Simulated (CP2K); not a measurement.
# SiCNCl2F (SMILES N#C[Si](F)(Cl)Cl): PBE0/TZV2P-MOLOPT-PBE0-GTH (core potential)

Aim: the energy change on altering one bond length of SiCNCl2F at PBE0/TZV2P-MOLOPT-PBE0-GTH (core potential), from 2 runs. 

The calculation is run with CP2K 2026.2.

## (1) The system as given

SiCNCl2F has 6 atoms, charge 0, and is taken as a singlet. SMILES: `N#C[Si](F)(Cl)Cl`. Geometry: relaxed at PBE0-D4/def2-TZVP.

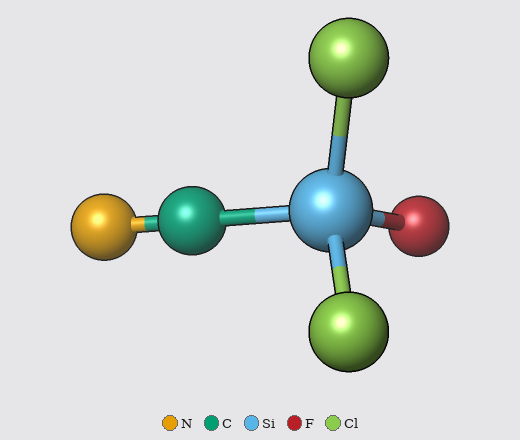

The structure, seen from a chosen angle (nitrogen amber, carbon teal, silicon blue, fluorine red, chlorine green).

## (2) A single-point energy at PBE0/TZV2P-MOLOPT-PBE0-GTH (core potential)

Contents of qs.inp:

```
&GLOBAL
   PROJECT qs
   RUN_TYPE ENERGY
   PRINT_LEVEL MEDIUM
&END GLOBAL
&FORCE_EVAL
   METHOD QUICKSTEP
   &DFT
      BASIS_SET_FILE_NAME BASIS_MOLOPT_UZH
      BASIS_SET_FILE_NAME BASIS_ADMM_UZH
      POTENTIAL_FILE_NAME POTENTIAL_UZH
      &QS
         METHOD GPW
         EPS_DEFAULT 1.0E-10
      &END QS
      &MGRID
         CUTOFF 400
         REL_CUTOFF 50
         NGRIDS 4
      &END MGRID
      &POISSON
         PERIODIC NONE
         POISSON_SOLVER MULTIPOLE
      &END POISSON
      &SCF
         SCF_GUESS ATOMIC
         EPS_SCF 1.0E-06
         MAX_SCF 100
         ADDED_MOS 5
         &DIAGONALIZATION
            ALGORITHM STANDARD
         &END DIAGONALIZATION
         &MIXING
            METHOD DIRECT_P_MIXING
            ALPHA 0.4
         &END MIXING
      &END SCF
      &XC
         &XC_FUNCTIONAL
            &PBE
               SCALE_X 0.75
               SCALE_C 1.0
            &END PBE
         &END XC_FUNCTIONAL
         &HF
            FRACTION 0.25
            &SCREENING
               EPS_SCHWARZ 1.0E-09
            &END SCREENING
            &MEMORY
               MAX_MEMORY 1050
            &END MEMORY
         &END HF
      &END XC
      &AUXILIARY_DENSITY_MATRIX_METHOD
         ADMM_TYPE ADMMS
         EXCH_CORRECTION_FUNC PBEX
      &END AUXILIARY_DENSITY_MATRIX_METHOD
      &PRINT
         &MOMENTS
            PERIODIC F
            REFERENCE COM
            MAX_MOMENT 1
         &END MOMENTS
         &MO ON
            ENERGIES T
            OCCUPATION_NUMBERS T
            NDIGITS 6
            &EACH
               QS_SCF 0
            &END EACH
            ADD_LAST NUMERIC
         &END MO
         &HIRSHFELD OFF
         &END HIRSHFELD
      &END PRINT
   &END DFT
   &SUBSYS
      &CELL
         ABC 10.2 9.8 9.9
         PERIODIC NONE
      &END CELL
      &COORD
         N      6.712050     3.482150     6.413350
         C      5.882550     4.079850     5.885050
         Si     4.577550     5.053450     5.049750
         F      3.487950     4.041250     4.540350
         Cl     5.382350     6.020250     3.486650
         Cl     3.756350     6.317850     6.373450
      &END COORD
      &KIND N
         BASIS_SET ORB TZV2P-MOLOPT-PBE0-GTH-q5
         BASIS_SET AUX_FIT admm-tzp-q5
         POTENTIAL GTH-PBE0-q5
      &END KIND
      &KIND C
         BASIS_SET ORB TZV2P-MOLOPT-PBE0-GTH-q4
         BASIS_SET AUX_FIT admm-tzp-q4
         POTENTIAL GTH-PBE0-q4
      &END KIND
      &KIND Si
         BASIS_SET ORB TZV2P-MOLOPT-PBE0-GTH-q4
         BASIS_SET AUX_FIT admm-tzp-q4
         POTENTIAL GTH-PBE0-q4
      &END KIND
      &KIND F
         BASIS_SET ORB TZV2P-MOLOPT-PBE0-GTH-q7
         BASIS_SET AUX_FIT admm-tzp-q7
         POTENTIAL GTH-PBE0-q7
      &END KIND
      &KIND Cl
         BASIS_SET ORB TZV2P-MOLOPT-PBE0-GTH-q7
         BASIS_SET AUX_FIT admm-tzp-q7
         POTENTIAL GTH-PBE0-q7
      &END KIND
   &END SUBSYS
&END FORCE_EVAL
```

Command:

```sh
$ OMP_NUM_THREADS=1 cp2k.psmp -i qs.inp -o qs.out
```

Standard output:

```text
CP2K| version string:                                       CP2K version 2026.2
[...]
 GLOBAL| Method name                                                        CP2K
[...]
 GLOBAL| Run type                                                         ENERGY
[...]
 DFT| Spin restricted Kohn-Sham (RKS) calculation                            RKS
 DFT| Multiplicity                                                             1
[...]
 DFT| Charge                                                                   0
[...]
 FUNCTIONAL| PBE:
 QS| Method:                                                                 GPW
[...]
 QS| Density cutoff [a.u.]:                                                200.0
[...]
 QS| Relative density cutoff [a.u.]:                                        25.0
[...]
                             - Atoms:                                          6
[...]
                             - Spherical basis functions:                    174
[...]
 Number of electrons:                                                         34
[...]
     1 P_Mix/Diag. 0.40E+00    4.0     1.64218703       -71.3261328962 -7.13E+01
[...]
    17 DIIS/Diag.  0.67E-06    1.9     0.00000058       -73.8760539093 -3.24E-12
  *** SCF run converged in    17 steps ***
[...]
  Overlap energy of the core charge distribution:               0.00000851288199
  Self energy of the core charge distribution:               -180.75152935374172
  Core Hamiltonian energy:                                     47.07731310032326
  Hartree energy:                                              75.70768099040623
  Exchange-correlation energy:                                -12.25919584851663
  Hartree-Fock Exchange energy:                                -3.65033131063443
  Total energy:                                               -73.87605390928130
[...]
                     Mulliken Population Analysis
 #  Atom  Element  Kind  Atomic population                           Net charge
       1     N        1          5.122091                             -0.122091
       2     C        2          4.033956                             -0.033956
       3     Si       3          3.115249                              0.884751
       4     F        4          7.306133                             -0.306133
       5     Cl       5          7.211197                             -0.211197
       6     Cl       5          7.211376                             -0.211376
 # Total charge                             34.000000                  0.000000
[...]
  Dipole moment [Debye]
    X= -0.1281532E+01 Y=  0.1734297E+01 Z= -0.9070935E+00  Total=      2.3394291
 ENERGY| Total FORCE_EVAL ( QS ) energy [hartree]            -73.876053909281296
[...]
```

Wall time 37 s (1 thread of Intel Xeon 6975P-C (Granite Rapids), shared host); peak memory 0.98 GiB.

## (3) The distorted shape

Contents of molecule.inp:

```
&GLOBAL
  PROJECT_NAME molecule
  RUN_TYPE ENERGY
  PRINT_LEVEL MEDIUM
&END GLOBAL
&FORCE_EVAL
  METHOD QS
  &DFT
    BASIS_SET_FILE_NAME BASIS_MOLOPT_UZH
    BASIS_SET_FILE_NAME BASIS_ADMM_UZH
    POTENTIAL_FILE_NAME POTENTIAL_UZH
    CHARGE 0
    MULTIPLICITY 1
    # Quickstep
    &QS
      METHOD GPW
      EPS_DEFAULT 1.0E-10
    &END QS
    # plane-wave cutoff in Ry
    &MGRID
      CUTOFF 400
      REL_CUTOFF 50
      NGRIDS 4
    &END MGRID
    &POISSON
      PERIODIC NONE
      POISSON_SOLVER MULTIPOLE
    &END POISSON
    &SCF
      SCF_GUESS ATOMIC
      EPS_SCF 1.0E-06
      MAX_SCF 30
      &OT ON
        MINIMIZER DIIS
        PRECONDITIONER FULL_ALL
      &END OT
      &OUTER_SCF
        EPS_SCF 1.0E-06
        MAX_SCF 5
      &END OUTER_SCF
    &END SCF
    &XC
      &XC_FUNCTIONAL
        &PBE
          SCALE_X 0.75
          SCALE_C 1.0
        &END PBE
      &END XC_FUNCTIONAL
      # exact exchange
      &HF
        FRACTION 0.25
        &SCREENING
          EPS_SCHWARZ 1.0E-09
          SCREEN_ON_INITIAL_P F
        &END SCREENING
        &INTERACTION_POTENTIAL
          POTENTIAL_TYPE COULOMB
        &END INTERACTION_POTENTIAL
        &MEMORY
          MAX_MEMORY 1050
        &END MEMORY
      &END HF
    &END XC
    &AUXILIARY_DENSITY_MATRIX_METHOD
      ADMM_TYPE ADMMS
      EXCH_CORRECTION_FUNC PBEX
    &END AUXILIARY_DENSITY_MATRIX_METHOD
    &PRINT
      &MOMENTS
        PERIODIC F
        REFERENCE COM
        MAX_MOMENT 1
      &END MOMENTS
      &MO_CUBES
        NLUMO 5
        NHOMO -1
        WRITE_CUBE F
      &END MO_CUBES
      &HIRSHFELD OFF
      &END HIRSHFELD
    &END PRINT
  &END DFT
  # structure
  &SUBSYS
    # box in angstrom
    &CELL
      ABC [angstrom] 10.2 10.3 11.2
      PERIODIC NONE
    &END CELL
    &COORD
      UNIT bohr
      N      2.0952830    -4.0334692     4.4685371
      C      0.5277552    -2.9039799     3.4701948
      Si    -1.9383374    -1.0641426     1.8917066
      F     -3.9973830    -2.9769234     0.9290801
      Cl     0.7991652     2.2243966    -3.4251286
      Cl    -3.4901805     1.3252271     4.3931370
    &END COORD
    &TOPOLOGY
      &CENTER_COORDINATES
      &END CENTER_COORDINATES
    &END TOPOLOGY
    &KIND N
      BASIS_SET ORB TZV2P-MOLOPT-PBE0-GTH-q5
      BASIS_SET AUX_FIT admm-tzp-q5
      POTENTIAL GTH-PBE0-q5
    &END KIND
    &KIND C
      BASIS_SET ORB TZV2P-MOLOPT-PBE0-GTH-q4
      BASIS_SET AUX_FIT admm-tzp-q4
      POTENTIAL GTH-PBE0-q4
    &END KIND
    &KIND Si
      BASIS_SET ORB TZV2P-MOLOPT-PBE0-GTH-q4
      BASIS_SET AUX_FIT admm-tzp-q4
      POTENTIAL GTH-PBE0-q4
    &END KIND
    &KIND F
      BASIS_SET ORB TZV2P-MOLOPT-PBE0-GTH-q7
      BASIS_SET AUX_FIT admm-tzp-q7
      POTENTIAL GTH-PBE0-q7
    &END KIND
    &KIND Cl
      BASIS_SET ORB TZV2P-MOLOPT-PBE0-GTH-q7
      BASIS_SET AUX_FIT admm-tzp-q7
      POTENTIAL GTH-PBE0-q7
    &END KIND
  &END SUBSYS
&END FORCE_EVAL
```

Command:

```sh
$ OMP_NUM_THREADS=1 cp2k.psmp molecule.inp > molecule.out
```

Standard output, shortened:

```text
CP2K| version string:                                       CP2K version 2026.2
[...]
 GLOBAL| Method name                                                        CP2K
[...]
 GLOBAL| Run type                                                         ENERGY
[...]
 DFT| Spin restricted Kohn-Sham (RKS) calculation                            RKS
 DFT| Multiplicity                                                             1
[...]
 DFT| Charge                                                                   0
[...]
 FUNCTIONAL| PBE:
 QS| Method:                                                                 GPW
[...]
 QS| Density cutoff [a.u.]:                                                200.0
[...]
 QS| Relative density cutoff [a.u.]:                                        25.0
[...]
                             - Atoms:                                          6
[...]
                             - Spherical basis functions:                    174
[...]
 Number of electrons:                                                         34
[...]
     1 OT DIIS     0.15E+00    4.8     0.10867762       -71.0902541129 -7.11E+01
[...]
    10 OT DIIS     0.15E+00    2.5     0.00000046       -73.7051467344 -7.88E-10
  *** SCF run converged in    10 steps ***
[...]
  Overlap energy of the core charge distribution:               0.00000850960762
  Self energy of the core charge distribution:               -180.75152935374172
  Core Hamiltonian energy:                                     46.70945057756934
  Hartree energy:                                              76.04087881381562
  Exchange-correlation energy:                                -12.11420890303696
  Hartree-Fock Exchange energy:                                -3.58974637858341
  Total energy:                                               -73.70514673436949
[...]
                     Mulliken Population Analysis
 #  Atom  Element  Kind  Atomic population                           Net charge
       1     N        1          5.075066                             -0.075066
       2     C        2          4.031738                             -0.031738
       3     Si       3          3.146132                              0.853868
[...]
  Dipole moment [Debye]
    X= -0.3225641E+01 Y= -0.8055260E+00 Z=  0.3792802E+01  Total=      5.0437067
[...]
 HOMO - LUMO gap [eV] :    2.221911
 ENERGY| Total FORCE_EVAL ( QS ) energy [hartree]            -73.705146734369492
[...]
```

Run time: 1.9 min. Hardware: 1 thread of Intel Xeon 6975P-C (Granite Rapids), shared host; peak memory 1.1 GiB.

## (4) Outcome

At PBE0/TZV2P-MOLOPT-PBE0-GTH (core potential):

| quantity | value |
| --- | --- |
| first shape: total energy | -73.87605 Eh |
| first shape: dipole moment | 2.34 D |
| first shape: HOMO energy | -10.19 eV |
| first shape: LUMO energy | -1.48 eV |
| first shape: HOMO–LUMO gap | 8.71 eV |
| distorted shape: total energy | -73.70515 Eh |
| distorted shape: dipole moment | 5.04 D |
| distorted shape: HOMO energy | -8.10 eV |
| distorted shape: LUMO energy | -5.87 eV |
| distorted shape: HOMO–LUMO gap | 2.22 eV |
| energy change with the Si3–Cl5 bond stretched from 2.006 to 3.611 Å | 4.651 eV |

**Reading.** One bond (distorted shape) is far stretched, which a spin-restricted single reference describes badly; a broken-symmetry solution may lie lower. With the Si3–Cl5 bond stretched from 2.006 to 3.611 Å the energy rises by 4.65 eV (107 kcal/mol). A restricted reference can't describe the breaking bond well at this length.
